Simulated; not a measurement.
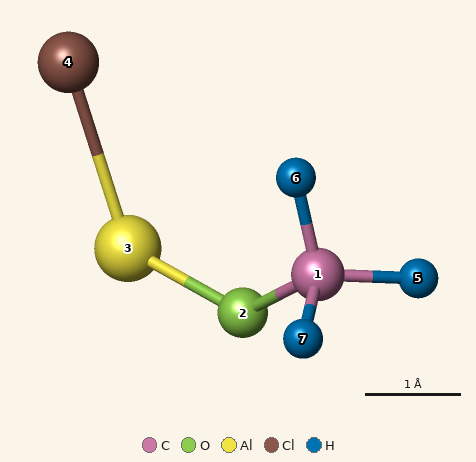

*The structure as given in the input (ball-and-stick view, seen at a tilt; atoms are numbered from 1 in the order of the input). Sticks mark near contacts.*

Bond lengths as drawn: Al–Cl 2.10 Å, Al–O 1.67 Å, C–H 1.09 to 1.10 Å and C–O 1.40 Å.

## Run report: CH₃AlClO, geometry relaxation

CH₃AlClO, multiplicity 2, computed with wB97X-V/def2-SVP, UKS.

Figures and captions count atoms from 1; the log counts them from 0 in places.

**The input**
```yaml
crystal:
  periodic: [false, false, false]
  atoms:
    - {symbol: C, position_ang: [0.132200, 1.250600, 0.263000]}
    - {symbol: O, position_ang: [0.645300, 0.052000, -0.246000]}
    - {symbol: Al, position_ang: [0.103400, -1.519700, -0.426600]}
    - {symbol: Cl, position_ang: [-1.829000, -2.007800, 0.224400]}
    - {symbol: H, position_ang: [0.118400, 2.012400, -0.522500]}
    - {symbol: H, position_ang: [-0.886500, 1.136200, 0.650000]}
    - {symbol: H, position_ang: [0.770200, 1.612600, 1.075000]}
basis:
  gaussian:
    orbitals: def2-SVP
magnetization:
  spin_polarized: true
  initial_magnetization: 1
hamiltonian:
  xc: {name: wB97X-V}
relax: {}
```

Run as:
```bash
dft run input.yaml --threads 1 --pin off --max-ram 3480MiB --events-out events.jsonl --progress --plain --runs-dir runs
```

**What the program printed**
```
The last accepted step is kept in runs//last_step.txt (removed where the run ends without a failure and the disk answers)
Functional definition: wB97X-V
  name "wB97X-V"
  parameter omega = 0.3/bohr
  parameter cx = 0.167
  parameter cx1 = 0.603
  parameter cx2 = 1.194
  parameter css0 = 0.556
  parameter css1 = -0.257
  parameter cos0 = 1.219
  parameter cos1 = -1.850
  parameter b = 6.0
  parameter c = 0.01
  exchange = spin_sum(e_x_unif_sr(omega)*poly(b97_u_x, 1 - cx, cx1, cx2)) + cx*exact_x_sr(omega) + exact_x_lr(omega)
  correlation = spin_sum(e_c_pw_same_spin*poly(b97_u_same, css0, css1))
      + integral(e_c_pw_opposite_spin*poly(b97_u_opposite, cos0, cos1)) + vv10(b, c)
809 factors; integrals over basis functions are off by at most 3.0e-4 eV
256 factors; integrals over basis functions are off by at most 5.9e-7 eV
mean field evaluation 1: about -22237.7273 eV, gradient 3.0e1 eV
mean field evaluation 2: about -22237.0193 eV, gradient 3.6e1 eV
mean field evaluation 4: about -22241.7756 eV, gradient 1.3e0 eV
mean field evaluation 8: about -22241.8127 eV, gradient 5.0e-2 eV
mean field evaluation 16: about -22241.8127 eV, gradient 4.0e-5 eV
mean field -22241.81274313 eV, -817.3715422678 hartree, gradient 4.0e-5 eV, S^2 0.751234; 0 other end points of the search recorded, 0 dependent functions left out
the calculation of the forces begins
reference -22241.81274260 eV, -817.3715422485 hartree; 24, 23 occupied and 55, 56 virtual orbitals, 809 factors
relax step   1: F+E_penalty+E_count = -22241.81274313 eV  Δ(F+E_penalty+E_count) = +0.000e0 eV  max|allowed force component| = 6.365e-1 eV/Å  Δτ_max = 0.0000 Å  (30 SCF iters, accepted)
these checks for a lower state are left out or cut short: starts, cluster_reference, orbital_swaps, neighbouring_geometries, increment
809 factors; integrals over basis functions are off by at most 3.1e-4 eV
256 factors; integrals over basis functions are off by at most 6.0e-7 eV
mean field -22241.83116940 eV, -817.3722194207 hartree, gradient 7.5e-5 eV, S^2 0.751306; 0 other end points of the search recorded, 0 dependent functions left out
the calculation of the forces begins
reference -22241.83116883 eV, -817.3722194000 hartree; 24, 23 occupied and 55, 56 virtual orbitals, 809 factors
relax step   2: F+E_penalty+E_count = -22241.83116940 eV  Δ(F+E_penalty+E_count) = -1.843e-2 eV  max|allowed force component| = 3.273e-1 eV/Å  Δτ_max = 0.0202 Å  (31 SCF iters, accepted)
these checks for a lower state are left out or cut short: starts, cluster_reference, orbital_swaps, neighbouring_geometries, increment
809 factors; integrals over basis functions are off by at most 3.1e-4 eV
256 factors; integrals over basis functions are off by at most 6.1e-7 eV
mean field -22241.83382566 eV, -817.3723170365 hartree, gradient 9.3e-6 eV, S^2 0.751329; 0 other end points of the search recorded, 0 dependent functions left out
the calculation of the forces begins
reference -22241.83382508 eV, -817.3723170151 hartree; 24, 23 occupied and 55, 56 virtual orbitals, 809 factors
relax step   3: F+E_penalty+E_count = -22241.83382566 eV  Δ(F+E_penalty+E_count) = -2.656e-3 eV  max|allowed force component| = 4.762e-2 eV/Å  Δτ_max = 0.0114 Å  (30 SCF iters, accepted)
these checks for a lower state are left out or cut short: starts, cluster_reference, orbital_swaps, neighbouring_geometries, increment
809 factors; integrals over basis functions are off by at most 3.1e-4 eV
256 factors; integrals over basis functions are off by at most 6.1e-7 eV
mean field evaluation 32: about -22241.8339 eV, gradient 6.4e-5 eV
mean field -22241.83389521 eV, -817.3723195926 hartree, gradient 7.1e-5 eV, S^2 0.751330; 0 other end points of the search recorded, 0 dependent functions left out
the calculation of the forces begins
reference -22241.83389463 eV, -817.3723195712 hartree; 24, 23 occupied and 55, 56 virtual orbitals, 809 factors
relax step   4: F+E_penalty+E_count = -22241.83389521 eV  Δ(F+E_penalty+E_count) = -6.956e-5 eV  max|allowed force component| = 1.815e-2 eV/Å  Δτ_max = 0.0046 Å  (24 SCF iters, accepted)
these checks for a lower state are left out or cut short: starts, cluster_reference, orbital_swaps, neighbouring_geometries, increment
809 factors; integrals over basis functions are off by at most 3.1e-4 eV
256 factors; integrals over basis functions are off by at most 6.1e-7 eV
mean field -22241.83396076 eV, -817.3723220015 hartree, gradient 2.3e-5 eV, S^2 0.751331; 0 other end points of the search recorded, 0 dependent functions left out
the calculation of the forces begins
reference -22241.83396018 eV, -817.3723219801 hartree; 24, 23 occupied and 55, 56 virtual orbitals, 809 factors
relax step   5: F+E_penalty+E_count = -22241.83396076 eV  Δ(F+E_penalty+E_count) = -6.555e-5 eV  max|allowed force component| = 2.268e-2 eV/Å  Δτ_max = 0.0084 Å  (28 SCF iters, accepted)
these checks for a lower state are left out or cut short: starts, cluster_reference, orbital_swaps, neighbouring_geometries, increment
809 factors; integrals over basis functions are off by at most 3.1e-4 eV
256 factors; integrals over basis functions are off by at most 6.2e-7 eV
mean field -22241.83409620 eV, -817.3723269786 hartree, gradient 1.5e-5 eV, S^2 0.751332; 0 other end points of the search recorded, 0 dependent functions left out
the calculation of the forces begins
reference -22241.83409562 eV, -817.3723269572 hartree; 24, 23 occupied and 55, 56 virtual orbitals, 809 factors
relax step   6: F+E_penalty+E_count = -22241.83409620 eV  Δ(F+E_penalty+E_count) = -1.354e-4 eV  max|allowed force component| = 2.930e-3 eV/Å  Δτ_max = 0.0155 Å  (29 SCF iters, accepted)
these checks for a lower state are left out or cut short: starts, cluster_reference, orbital_swaps, neighbouring_geometries, increment
809 factors; integrals over basis functions are off by at most 3.1e-4 eV
256 factors; integrals over basis functions are off by at most 6.2e-7 eV
mean field -22241.83411038 eV, -817.3723275000 hartree, gradient 2.5e-5 eV, S^2 0.751332; 0 other end points of the search recorded, 0 dependent functions left out
the calculation of the forces begins
reference -22241.83410980 eV, -817.3723274786 hartree; 24, 23 occupied and 55, 56 virtual orbitals, 809 factors
relax step   7: F+E_penalty+E_count = -22241.83411038 eV  Δ(F+E_penalty+E_count) = -1.419e-5 eV  max|allowed force component| = 8.673e-3 eV/Å  Δτ_max = 0.0118 Å  (28 SCF iters, accepted)
809 factors; integrals over basis functions are off by at most 3.1e-4 eV
256 factors; integrals over basis functions are off by at most 6.2e-7 eV
mean field evaluation 64: about -22241.8341 eV, gradient 4.4e-3 eV
```

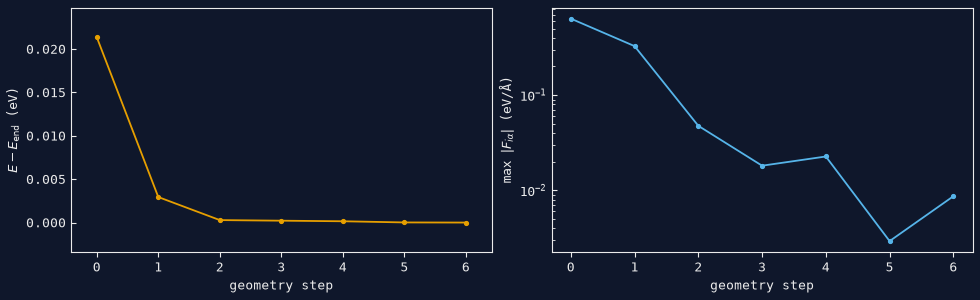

*Progress of the relaxation, step by step (the first geometry is step 0 here and step 1 in the log).*

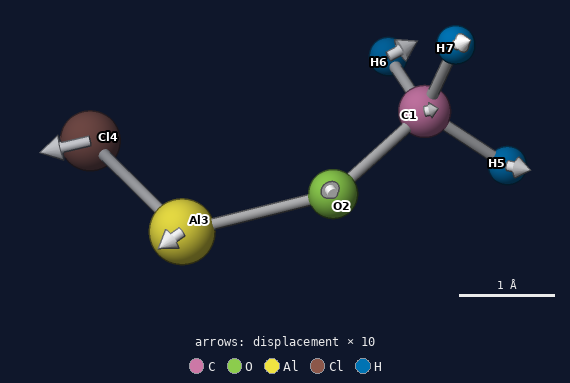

*The starting structure with the displacements as white arrows, magnified 10 times (ball-and-stick view, seen at a tilt). The two geometries are laid on each other by the best rigid fit.*

Over 6 geometry steps the energy falls by 0.021 eV. The largest force component goes from 0.64 to 0.0087 eV/Å. Cl4 moves most after the best rigid fit: 0.056 Å. By element the largest moves are Cl 0.056 Å, H 0.037 Å, Al 0.033 Å, O 0.024 Å, C 0.016 Å. Distances before and after: Al3–Cl4 2.097 → 2.123 Å, O2–Al3 1.672 → 1.692 Å, C1–H6 1.096 → 1.106 Å, C1–H5 1.094 → 1.105 Å. Among the angles that change: C1–O2–Al3 136.5° → 139.2°. (Atoms are counted from 1 in the order of the input.)

```
mean field -22241.83411038 eV, -817.3723275000 hartree, gradient 2.5e-5 eV, S^2 0.751332; 1 other end points of the search recorded, 0 dependent functions left out
the calculation of the forces begins
reference -22241.83410980 eV, -817.3723274786 hartree; 24, 23 occupied and 55, 56 virtual orbitals, 809 factors
Total energy: -22241.83410980 eV, -817.3723274786 hartree
Atom 0 at     0.137411     1.265605     0.264283 Å, force    -0.002336    -0.006104    -0.000078 eV/Å
Atom 1 at     0.622506     0.049710    -0.239404 Å, force     0.001468     0.008673     0.001153 eV/Å
Atom 2 at     0.108633    -1.550052    -0.437696 Å, force    -0.000884    -0.008551    -0.001760 eV/Å
Atom 3 at    -1.843528    -2.062049     0.220149 Å, force     0.001696     0.002184    -0.000089 eV/Å
Atom 4 at     0.134152     2.034065    -0.529111 Å, force    -0.000145    -0.001234     0.001230 eV/Å
Atom 5 at    -0.892221     1.171657     0.658032 Å, force     0.001563     0.005412     0.000630 eV/Å
Atom 6 at     0.787048     1.627364     1.081046 Å, force    -0.001361    -0.000378    -0.001087 eV/Å
Dipole moment:     0.194564     0.147069    -0.041309 e Å
```

**Trajectory as extended XYZ (Å, eV, eV/Å), 7 frames, from step=1 to step=7**
```
7
Properties=species:S:1:pos:R:3:forces:R:3 step=1 energy=-22241.81274
C     0.1322    1.2506    0.2630    0.1612  -0.0969  -0.0892
O     0.6453    0.0520   -0.2460    0.1671   0.4124   0.0370
Al    0.1034   -1.5197   -0.4266    0.2424  -0.6365  -0.2584
Cl   -1.8290   -2.0078    0.2244   -0.3964  -0.0716   0.1411
H     0.1184    2.0124   -0.5225   -0.0171   0.2761  -0.2166
H    -0.8865    1.1362    0.6500   -0.3346  -0.0414   0.1255
H     0.7702    1.6126    1.0750    0.1775   0.1578   0.2606
7
Properties=species:S:1:pos:R:3:forces:R:3 step=2 energy=-22241.83117
C     0.1344    1.2538    0.2629    0.0641  -0.0384  -0.0353
O     0.6456    0.0498   -0.2468    0.0531   0.2830   0.0500
Al    0.1130   -1.5356   -0.4346   -0.0127  -0.3273  -0.0779
Cl   -1.8414   -2.0153    0.2277   -0.0638  -0.0089   0.0236
H     0.1194    2.0234   -0.5253   -0.0031   0.0682  -0.0591
H    -0.8915    1.1389    0.6525   -0.0858  -0.0132   0.0314
H     0.7745    1.6213    1.0808    0.0482   0.0367   0.0673
7
Properties=species:S:1:pos:R:3:forces:R:3 step=3 energy=-22241.83383
C     0.1354    1.2570    0.2633    0.0190  -0.0242  -0.0136
O     0.6427    0.0504   -0.2456   -0.0120   0.0476   0.0165
Al    0.1146   -1.5463   -0.4381   -0.0095  -0.0247  -0.0025
Cl   -1.8443   -2.0225    0.2274    0.0037  -0.0043  -0.0024
H     0.1214    2.0285   -0.5269   -0.0003   0.0001   0.0012
H    -0.8933    1.1440    0.6543    0.0005   0.0050   0.0009
H     0.7776    1.6252    1.0829   -0.0013   0.0004  -0.0002
7
Properties=species:S:1:pos:R:3:forces:R:3 step=4 energy=-22241.83389
C     0.1358    1.2578    0.2633    0.0124  -0.0121  -0.0079
O     0.6413    0.0507   -0.2451   -0.0182   0.0059   0.0084
Al    0.1136   -1.5472   -0.4379    0.0026   0.0060   0.0004
Cl   -1.8446   -2.0270    0.2266    0.0025  -0.0030  -0.0016
H     0.1225    2.0292   -0.5270    0.0004   0.0002   0.0008
H    -0.8931    1.1469    0.6547    0.0008   0.0027   0.0001
H     0.7785    1.6257    1.0827   -0.0005   0.0005  -0.0004
7
Properties=species:S:1:pos:R:3:forces:R:3 step=5 energy=-22241.83396
C     0.1364    1.2593    0.2634    0.0050   0.0069  -0.0001
O     0.6382    0.0510   -0.2440   -0.0207  -0.0227   0.0021
Al    0.1118   -1.5477   -0.4377    0.0114   0.0184   0.0002
Cl   -1.8447   -2.0353    0.2252    0.0016   0.0001  -0.0005
H     0.1250    2.0304   -0.5273    0.0008  -0.0015   0.0011
H    -0.8928    1.1523    0.6554    0.0026  -0.0004  -0.0013
H     0.7802    1.6263    1.0824   -0.0007  -0.0008  -0.0015
7
Properties=species:S:1:pos:R:3:forces:R:3 step=6 energy=-22241.83410
C     0.1367    1.2629    0.2640    0.0029   0.0022  -0.0008
O     0.6277    0.0498   -0.2410   -0.0017  -0.0007   0.0005
Al    0.1109   -1.5497   -0.4381   -0.0025   0.0004   0.0011
Cl   -1.8434   -2.0504    0.2220    0.0013  -0.0020  -0.0009
H     0.1305    2.0322   -0.5284    0.0005   0.0016  -0.0016
H    -0.8926    1.1650    0.6574   -0.0022  -0.0020   0.0003
H     0.7843    1.6266    1.0813    0.0017   0.0006   0.0014
7
Properties=species:S:1:pos:R:3:forces:R:3 step=7 energy=-22241.83411
C     0.1374    1.2656    0.2643   -0.0023  -0.0061  -0.0001
O     0.6225    0.0497   -0.2394    0.0015   0.0087   0.0012
Al    0.1086   -1.5501   -0.4377   -0.0009  -0.0086  -0.0018
Cl   -1.8435   -2.0620    0.2201    0.0017   0.0022  -0.0001
H     0.1342    2.0341   -0.5291   -0.0001  -0.0012   0.0012
H    -0.8922    1.1717    0.6580    0.0016   0.0054   0.0006
H     0.7870    1.6274    1.0810   -0.0014  -0.0004  -0.0011
```

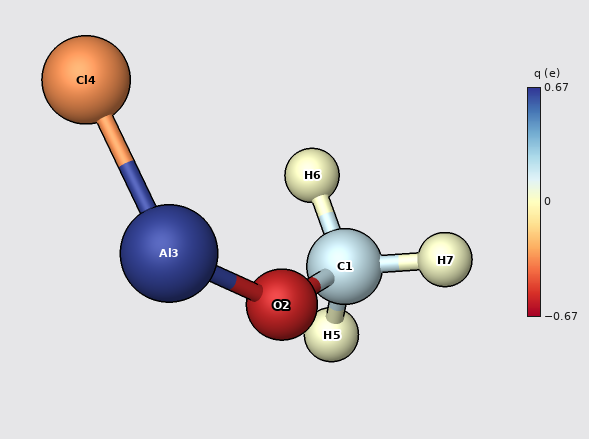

*Mulliken charges, as the colour of each atom (ball-and-stick view, seen at a tilt; atoms are numbered from 1 in the order of the input).*

By element: C +0.19, O −0.56, Al +0.63, Cl −0.32 and H +0.01 to +0.02 e.

**Results in brief**

| quantity | value |
| --- | --- |
| outcome | converged |
| total energy | −817.372327 hartree |
| basis functions | 79 |
| largest force | 0.009 eV/Å |
| ⟨S²⟩ | 0.751 |
| SCF solution under orbital rotations | stable |
| dipole moment | 1.19 D |
| hardware | 1 thread of Arm Neoverse V2, 24 GiB of memory available, shared host |
| wall time | 1.9 min |
| peak memory | 0.33 GiB |
